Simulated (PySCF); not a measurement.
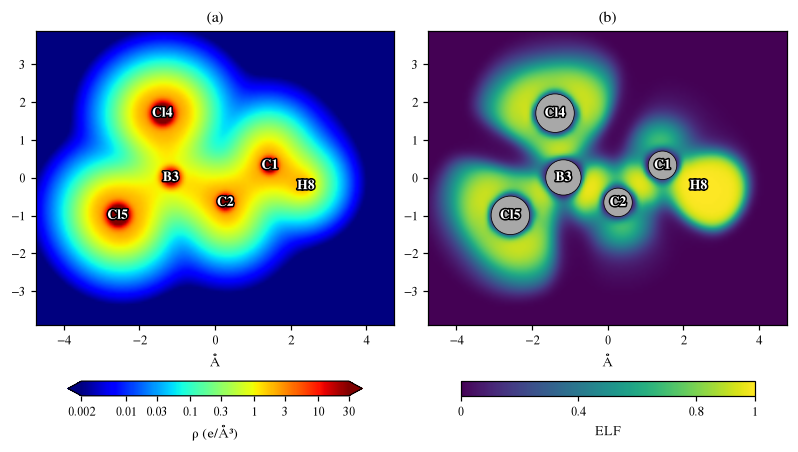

Figure. C₂H₅BCl₂ (ethyldichloroborane). (a) electron density; (b) electron localisation function on the plane of atoms C2, C1 and H8. Grey discs cover the atomic cores in the ELF map.

Geometry: GFN2-xTB.

These are results of PBE0/pcSseg-1, SCF density, gas phase, non-relativistic in PySCF 2.14.0, not measurements.

```xyz
10

C    -1.2016    0.2123   -0.2871
C     0.0001   -0.4728    0.3691
B     1.4194    0.1500    0.0222
Cl    1.5872    1.5025   -1.0172
Cl    2.8477   -0.5389    0.6974
H    -1.2551    1.2569    0.0082
H    -1.1200    0.1719   -1.3700
H    -2.1259   -0.2786    0.0069
H    -0.1393   -0.4667    1.4545
H    -0.0036   -1.5319    0.0933
```

> Read the bonding off the picture.

The plane passes through C, B, Cl and H nuclei. C–C (1.53 Å): ρ is about 1.6 e/Å³ halfway; the ELF peaks at about 0.95 between the atoms: a covalent bond. C–B (1.59 Å): ρ is about 1.4 e/Å³ halfway; the ELF peaks at about 1 between the atoms (a covalent bond). B–Cl (1.71 Å): ρ at the midpoint is about 1.4 e/Å³; the ELF peaks at about 0.90 between the atoms: a shared but strongly polarised pair. C–H (1.09 Å): ρ at the midpoint is about 2 e/Å³; the ELF climbs to about 1 towards the hydrogen, as it does in any bond to H (an ordinary covalent bond to hydrogen). The ELF also peaks beside Cl5 and Cl4, away from the bonds: lone-pair regions.

The PBE0/pcSseg-1 NMR shielding run behind this (10 atoms in its input) needed 32 s of wall time on one thread (processor not recorded).
